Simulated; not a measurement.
# What a change does: single-point calculation on GaPH3F3

System: GaPH3F3, SMILES [F][Ga-]([F])([F])[PH3+].
Method of run A: RKS PBE0-D4/def2-TZVPP.

The geometry comes from this level: PBE0-D4/def2-TZVP. Text and figures count atoms from 1; the logs count them from 0 in places.

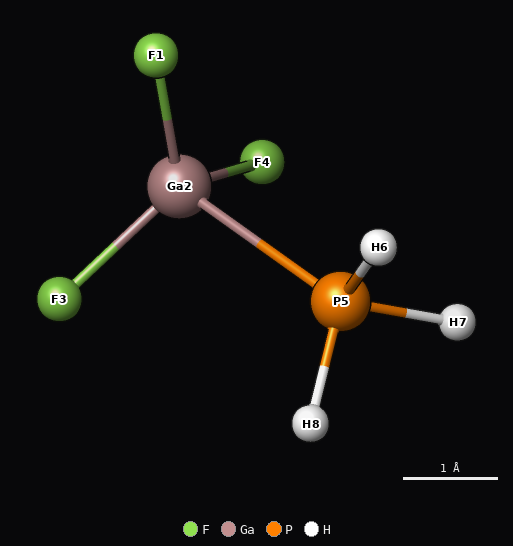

Figure 1. The structure (ball-and-stick view, seen at a tilt; atoms are numbered from 1 in the order of the input). Sticks mark near contacts. Bond lengths as drawn: F–Ga 1.75 Å, Ga–P 2.49 Å and H–P 1.41 Å.

The input, run A:
```yaml
crystal:
  periodic: [false, false, false]
  atoms:
    - {symbol: F, position_ang: [-0.150421, -2.040264, 1.276939]}
    - {symbol: Ga, position_ang: [0.736087, -1.171020, 0.038419]}
    - {symbol: F, position_ang: [2.309345, -0.537026, 0.483892]}
    - {symbol: F, position_ang: [0.540587, -1.722957, -1.614626]}
    - {symbol: P, position_ang: [-0.581201, 0.944092, -0.044220]}
    - {symbol: H, position_ang: [-1.670515, 1.058755, 0.837469]}
    - {symbol: H, position_ang: [-1.197177, 1.271461, -1.265094]}
    - {symbol: H, position_ang: [0.105494, 2.139760, 0.231321]}
basis:
  gaussian: {orbitals: def2-TZVPP}
hamiltonian: {xc: pbe0, dispersion: d4}
output: {orbitals: {seedname: orbitals}}
```

Hardware: 4 CPU threads, shared host.

Output (run A):
```
Functional definition: PBE0
  parameter a = 0.25
  parameter kappa = 0.804
  parameter beta = 0.06672455060314922
  exchange = (1 - a)*pbe_x(kappa = kappa, mu = beta*pi^2/3) + a*exact_x
  correlation = pbe_c(beta = beta)
1358 factors; their error is unknown
mean field evaluation 1: about -69849.2824 eV, gradient 6.7e1 eV
mean field evaluation 2: about -69834.8934 eV, gradient 1.2e2 eV
mean field evaluation 4: about -69855.5494 eV, gradient 1.8e0 eV
mean field evaluation 8: about -69855.5544 eV, gradient 1.2e-1 eV
mean field evaluation 16: about -69855.7708 eV, gradient 2.4e-4 eV
mean field -69855.77075506 eV, -2567.1522253062 hartree, gradient 3.7e-5 eV, S^2 0.000000; 0 other end points of the search recorded, 0 dependent functions left out
reference -69855.77078571 eV, -2567.1522264329 hartree; 38, 38 occupied and 187, 187 virtual orbitals, 1358 factors
Total energy: -69855.91603276 eV, -2567.1575641633 hartree
```

The input of run B differs as follows (lines with − go, lines with + come):
```diff
-  gaussian: {orbitals: def2-TZVPP}
+  gaussian: {orbitals: def2-SVP}
```

Predict how the results change.

The total energy of run B is 468.3 kcal/mol higher, which measures the change of settings and not a stability. The HOMO goes from −9.80 to −9.63 eV. The LUMO goes from −1.01 to −0.64 eV. The basis functions go from 225 to 107.

Output (run B):
```
Functional definition: PBE0
  parameter a = 0.25
  parameter kappa = 0.804
  parameter beta = 0.06672455060314922
  exchange = (1 - a)*pbe_x(kappa = kappa, mu = beta*pi^2/3) + a*exact_x
  correlation = pbe_c(beta = beta)
1014 factors; integrals over basis functions are off by at most 9.3e-4 eV
mean field evaluation 1: about -69829.7007 eV, gradient 6.0e1 eV
mean field evaluation 2: about -69818.7907 eV, gradient 1.1e2 eV
mean field evaluation 4: about -69835.3614 eV, gradient 1.5e0 eV
mean field evaluation 8: about -69835.4642 eV, gradient 1.1e-1 eV
mean field evaluation 16: about -69835.4643 eV, gradient 4.5e-5 eV
mean field -69835.46426987 eV, -2566.4059757399 hartree, gradient 4.5e-5 eV, S^2 0.000000; 0 other end points of the search recorded, 0 dependent functions left out
reference -69835.46430305 eV, -2566.4059769591 hartree; 38, 38 occupied and 69, 69 virtual orbitals, 1014 factors
Total energy: -69835.60955009 eV, -2566.4113146895 hartree
```

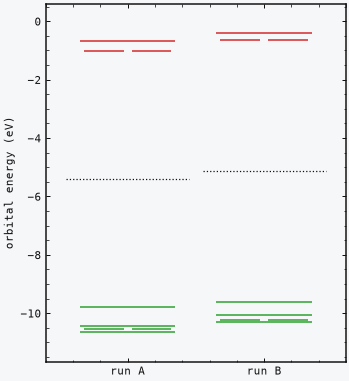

Figure 2. The five highest filled and three lowest empty orbital energies of the two runs; the dotted lines part filled from empty levels. The HOMO–LUMO gap is 8.79 eV in run A and 8.99 eV in run B.

The two runs side by side:

| quantity | run A | run B |
| --- | --- | --- |
| outcome | converged | converged |
| total energy (hartree) | −2567.157564 | −2566.411315 |
| HOMO (eV) | −9.80 | −9.63 |
| LUMO (eV) | −1.01 | −0.64 |
| basis functions | 225 | 107 |
| wall time (shared host) | 2.1 s | 0.95 s |
